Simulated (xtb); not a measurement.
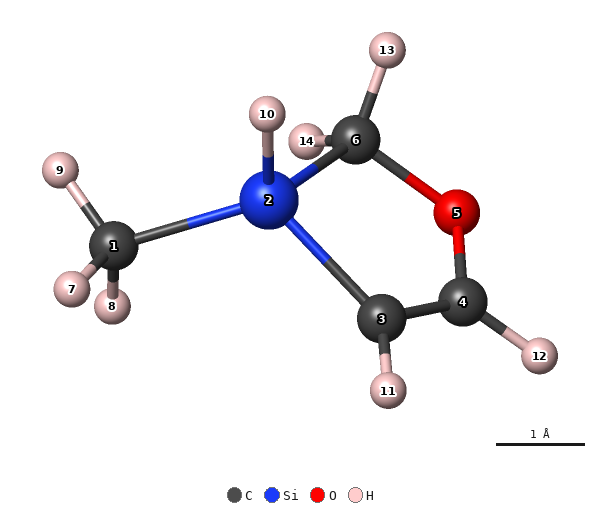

Fig. 1: The structure (ball-and-stick view, seen at a tilt; atoms are numbered from 1 in the order of the input). Bond lengths as drawn: C–C 1.34 Å, C–H 1.07 to 1.09 Å, C–O 1.34 to 1.43 Å, C–Si 1.87 to 1.93 Å and H–Si 1.47 Å.

C4H8OSi: property calculation

- system: C4H8OSi
- method: GFN2-xTB (xtb 6.7.1 later snapshot)

The geometry comes from this level: GFN2-xTB.

### Input (input.xyz)
```
14

C     -1.37303000     0.43291000     1.54694000
Si     0.31211000     0.23126000     0.69577000
C      0.67511000    -1.41760000    -0.10109000
C      0.80318000    -1.24115000    -1.42056000
O      0.66335000    -0.03959000    -1.99653000
C      0.35372000     1.00583000    -1.06942000
H     -1.39519000    -0.12128000     2.47978000
H     -2.18675000     0.06793000     0.92637000
H     -1.57334000     1.47439000     1.78068000
H      1.38182000     0.79148000     1.53744000
H      0.79403000    -2.38833000     0.34149000
H      1.02393000    -2.01152000    -2.14782000
H      1.11879000     1.77478000    -1.18907000
H     -0.59774000     1.44089000    -1.38398000
```

### File .CHRG
```
0
```

### File .UHF
```
0
```

Run on 1 thread of Arm Neoverse N1, 54 GiB of memory available, shared host.

Launch command:
```bash
xtb input.xyz --etemp 300 --fod --gfn 2 > run.log
```

### The program's output
```
* xtb version 6.7.1
   ID    Z sym.   atoms
    1    6 C      1, 3, 4, 6
    2   14 Si     2
    3    8 O      5
    4    1 H      7-14

           -------------------------------------------------
          |                Calculation Setup                |
           -------------------------------------------------

          program call               : xtb input.xyz --etemp 300 --fod --gfn 2
          coordinate file            : input.xyz
          omp threads                :                     1

           -------------------------------------------------
          |                 G F N 2 - x T B                 |
           -------------------------------------------------

      * Hamiltonian:
        H0-scaling (s, p, d)           1.850000    2.230000    2.230000
        zeta-weighting                 0.500000
      * Dispersion:
        s8                             2.700000
        a1                             0.520000
        a2                             5.000000
        s9                             5.000000
      * Repulsion:
        kExp                           1.500000    1.000000
        rExp                           1.000000
      * Coulomb:
        alpha                          2.000000
        third order                    shell-resolved
        anisotropic                    true
        a3                             3.000000
        a5                             4.000000
        cn-shift                       1.200000
        cn-exp                         4.000000
        max-rad                        5.000000

          ...................................................
          :                      SETUP                      :
          :.................................................:
          :  # basis functions                  38          :
          :  # atomic orbitals                  37          :
          :  # shells                           21          :
          :  # electrons                        34          :
          :  max. iterations                   250          :
          :  Hamiltonian                  GFN2-xTB          :
          :  restarted?                      false          :
          :  GBSA solvation                  false          :
          :  PC potential                    false          :
          :  electronic temp.          300.0000000     K    :
          :  accuracy                    1.0000000          :
          :  -> integral cutoff          0.2500000E+02      :
          :  -> integral neglect         0.1000000E-07      :
          :  -> SCF convergence          0.1000000E-05 Eh   :
          :  -> wf. convergence          0.1000000E-03 e    :
          :  Broyden damping             0.4000000          :
          :  net charge                          0          :
          :  unpaired electrons                  0          :
          ...................................................

 iter      E             dE          RMSdq      gap      omega  full diag
   1    -18.5343036 -0.185343E+02  0.552E+00    4.78       0.0  T
   2    -18.6080755 -0.737719E-01  0.328E+00    3.95       1.0  T
   3    -18.6117842 -0.370863E-02  0.224E+00    4.44       1.0  T
   4    -18.6255648 -0.137806E-01  0.860E-01    4.20       1.0  T
   5    -18.6264479 -0.883074E-03  0.453E-01    4.23       1.0  T
   6    -18.6275818 -0.113387E-02  0.226E-01    4.22       1.0  T
   7    -18.6276290 -0.472220E-04  0.910E-02    4.21       1.0  T
   8    -18.6276376 -0.864922E-05  0.355E-02    4.22       1.0  T
   9    -18.6276386 -0.918721E-06  0.128E-02    4.21       2.1  T
  10    -18.6276386 -0.221062E-07  0.579E-03    4.21       4.6  T
  11    -18.6276386 -0.528008E-07  0.154E-03    4.21      17.4  T
  12    -18.6276386 -0.965521E-08  0.722E-04    4.21      37.0  T
  13    -18.6276386 -0.314664E-10  0.215E-04    4.21     124.4  T

   *** convergence criteria satisfied after 13 iterations ***

         #    Occupation            Energy/Eh            Energy/eV
      -------------------------------------------------------------
         1        2.0000           -0.7446727             -20.2636
       ...           ...                  ...                  ...
        11        2.0000           -0.4708463             -12.8124
        12        2.0000           -0.4594820             -12.5031
        13        2.0000           -0.4548918             -12.3782
        14        2.0000           -0.4230959             -11.5130
        15        2.0000           -0.4072698             -11.0824
        16        2.0000           -0.3924086             -10.6780
        17        2.0000           -0.3700414             -10.0693 (HOMO)
        18                         -0.2151560              -5.8547 (LUMO)
        19                         -0.1784970              -4.8572
        20                         -0.1490698              -4.0564
        21                         -0.1164799              -3.1696
        22                         -0.0557340              -1.5166
       ...                                ...                  ...
        37                          0.6835782              18.6011
      -------------------------------------------------------------
                  HL-Gap            0.1548854 Eh            4.2146 eV
             Fermi-level           -0.2925987 Eh           -7.9620 eV

 SCC (total)                   0 d,  0 h,  0 min,  0.012 sec
 SCC setup                      ...        0 min,  0.000 sec (  0.968%)
 Dispersion                     ...        0 min,  0.000 sec (  0.663%)
 classical contributions        ...        0 min,  0.000 sec (  0.125%)
 integral evaluation            ...        0 min,  0.001 sec ( 11.772%)
 iterations                     ...        0 min,  0.007 sec ( 58.048%)
 molecular gradient             ...        0 min,  0.003 sec ( 27.225%)
 printout                       ...        0 min,  0.000 sec (  1.054%)

         :::::::::::::::::::::::::::::::::::::::::::::::::::::
         ::                     SUMMARY                     ::
         :::::::::::::::::::::::::::::::::::::::::::::::::::::
         :: total energy             -18.393754331744 Eh    ::
         :: gradient norm              0.000504221687 Eh/a0 ::
         :: HOMO-LUMO gap              4.214646492404 eV    ::
         ::.................................................::
         :: SCC energy               -18.627615386682 Eh    ::
         :: -> isotropic ES            0.030821483637 Eh    ::
         :: -> anisotropic ES          0.002464817013 Eh    ::
         :: -> anisotropic XC          0.004236970698 Eh    ::
         :: -> dispersion             -0.008972932356 Eh    ::
         :: repulsion energy           0.233861054938 Eh    ::
         :: add. restraining           0.000000000000 Eh    ::
         :: total charge               0.000000000000 e     ::
         :::::::::::::::::::::::::::::::::::::::::::::::::::::

           -------------------------------------------------
          |                Property Printout                |
           -------------------------------------------------

    * Orbital Energies and Occupations

         #    Occupation            Energy/Eh            Energy/eV
      -------------------------------------------------------------
         1        2.0000           -0.7446727             -20.2636
       ...           ...                  ...                  ...
         5        2.0000           -0.5632844             -15.3277
         6        2.0000           -0.5467155             -14.8769
         7        2.0000           -0.5436593             -14.7937
         8        2.0000           -0.5389321             -14.6651
         9        2.0000           -0.4893278             -13.3153
        10        2.0000           -0.4712994             -12.8247
        11        2.0000           -0.4708463             -12.8124
        12        2.0000           -0.4594820             -12.5031
        13        2.0000           -0.4548918             -12.3782
        14        2.0000           -0.4230959             -11.5130
        15        2.0000           -0.4072698             -11.0824
        16        2.0000           -0.3924086             -10.6780
        17        2.0000           -0.3700414             -10.0693 (HOMO)
        18                         -0.2151560              -5.8547 (LUMO)
        19                         -0.1784970              -4.8572
        20                         -0.1490698              -4.0564
        21                         -0.1164799              -3.1696
        22                         -0.0557340              -1.5166
        23                         -0.0306543              -0.8341
        24                          0.0691857               1.8826
        25                          0.1276969               3.4748
        26                          0.1530846               4.1656
        27                          0.1957740               5.3273
        28                          0.2111715               5.7463
       ...                                ...                  ...
        37                          0.6835782              18.6011
      -------------------------------------------------------------
                  HL-Gap            0.1548854 Eh            4.2146 eV
             Fermi-level           -0.2925987 Eh           -7.9620 eV

     #   Z          covCN         q      C6AA      α(0)
     1   6          3.650    -0.204    24.909     7.169
     2  14          3.675     0.462    98.269    18.994
     3   6          2.788    -0.194    33.095     9.423
     4   6          2.934     0.106    25.655     8.307
     5   8          1.710    -0.274    18.538     5.813
     6   6          3.611    -0.041    21.837     6.747
     7   1          0.925     0.029     2.605     2.524
     8   1          0.925     0.043     2.412     2.429
     9   1          0.925     0.033     2.540     2.492
    10   1          0.916    -0.076     4.783     3.421
    11   1          0.926     0.032     2.558     2.501
    12   1          0.925     0.039     2.458     2.452
    13   1          0.924     0.020     2.726     2.582
    14   1          0.924     0.024     2.671     2.556

 Mol. C6AA /au·bohr⁶  :       2282.993944
 Mol. C8AA /au·bohr⁸  :      66455.124160
 Mol. α(0) /au        :         77.409775

NFOD :     0.0000

 Loewdin FODpop      n(s)   n(p)   n(d)
     1      0.0000   0.000  0.000  0.000
     2      0.0000   0.000  0.000  0.000
     3      0.0000   0.000  0.000  0.000
     4      0.0000   0.000  0.000  0.000
     5      0.0000   0.000  0.000  0.000
     6      0.0000   0.000  0.000  0.000
     7      0.0000   0.000  0.000  0.000
     8      0.0000   0.000  0.000  0.000
     9      0.0000   0.000  0.000  0.000
    10      0.0000   0.000  0.000  0.000
    11      0.0000   0.000  0.000  0.000
    12      0.0000   0.000  0.000  0.000
    13      0.0000   0.000  0.000  0.000
    14      0.0000   0.000  0.000  0.000

Wiberg/Mayer (AO) data.
largest (>0.10) Wiberg bond orders for each atom

 ---------------------------------------------------------------------------
     #   Z sym  total        # sym  WBO       # sym  WBO       # sym  WBO
 ---------------------------------------------------------------------------
     1   6      3.982 --     7      0.994     9      0.987     8      0.983
                             2      0.901
     2  14      3.643 --     3      0.960     1      0.901    10      0.876
                             6      0.828
     3   6      3.965 --     4      1.784    11      0.977     2      0.960
                             5      0.139
     4   6      3.939 --     3      1.784     5      1.138    12      0.954
     5   8      2.274 --     4      1.138     6      0.967     3      0.139
     6   6      3.890 --    13      0.986    14      0.983     5      0.967
                             2      0.828
     7   1      0.999 --     1      0.994
     8   1      0.998 --     1      0.983
     9   1      0.999 --     1      0.987
    10   1      0.994 --     2      0.876
    11   1      0.999 --     3      0.977
    12   1      0.998 --     4      0.954
    13   1      1.000 --     6      0.986
    14   1      0.999 --     6      0.983
 ---------------------------------------------------------------------------

Topologies differ in total number of bonds
Writing topology from bond orders to xtbtopo.mol

molecular dipole:
                 x           y           z       tot (Debye)
 q only:       -0.064       0.068       0.731
   full:       -0.232       0.101       0.490       1.402
molecular quadrupole (traceless):
                xx          xy          yy          xz          yz          zz
 q only:        0.371      -0.299       2.466       1.495       0.862      -2.837
  q+dip:        0.383      -0.354       2.669       0.908       1.199      -3.052
   full:        0.073      -0.644       2.690       0.392       0.698      -2.763

 cube_pthr     :   0.050
 cube_step     :   0.400
 cube_boundoffset     :   3.000
 non-zero P (%):   0.000   nmat:       0
 Grid Boundaries (x y z) :
   5.6112613535230169        6.3538481314538657        7.6861050493112755
  -7.1323586030137482       -7.5132895952147365       -7.0587915649822737
 Total # of points       41440
 writing fod.cub
 N    (numint) :  0.000
cpu  time for cube

           -------------------------------------------------
          | TOTAL ENERGY              -18.393754331744 Eh   |
          | GRADIENT NORM               0.000504221687 Eh/α |
          | HOMO-LUMO GAP               4.214646492404 eV   |
           -------------------------------------------------

------------------------------------------------------------------------
------------------------------------------------------------------------
 total:
 *  cpu-time:     0 d,  0 h,  0 min,  0.058 sec
 * ratio c/w:     1.000 speedup
 SCF:
 *  cpu-time:     0 d,  0 h,  0 min,  0.012 sec
 * ratio c/w:     1.000 speedup
```

### File fod
```
0.00000000
    0.00000000
    0.00000000
    0.00000000
    0.00000000
    0.00000000
    0.00000000
    0.00000000
    0.00000000
    0.00000000
    0.00000000
    0.00000000
    0.00000000
    0.00000000
```

### Standard error
```
normal termination of xtb
```

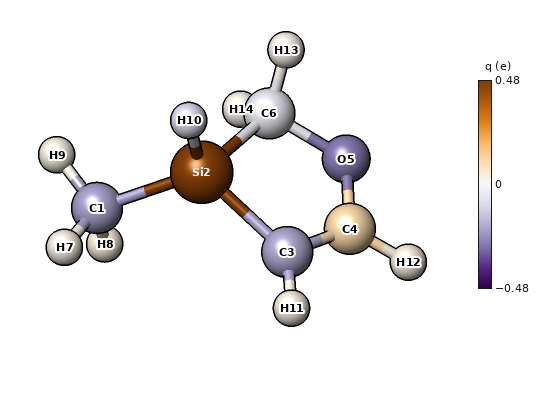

Fig. 2: Mulliken charges, as the colour of each atom (ball-and-stick view, seen at a tilt; atoms are numbered from 1 in the order of the input). By element: C −0.20 to +0.11, Si +0.46, O −0.27 and H −0.08 to +0.04 e.

### Key numbers

| quantity | value |
| --- | --- |
| outcome | converged |
| electrons treated | 34 |
| total energy | −18.393754 hartree |
| dispersion energy | −0.008973 hartree |
| basis functions | 38 |
| HOMO | −10.07 eV |
| LUMO | −5.85 eV |
| dipole moment | 1.40 D |
| peak memory | 0.081 GiB |
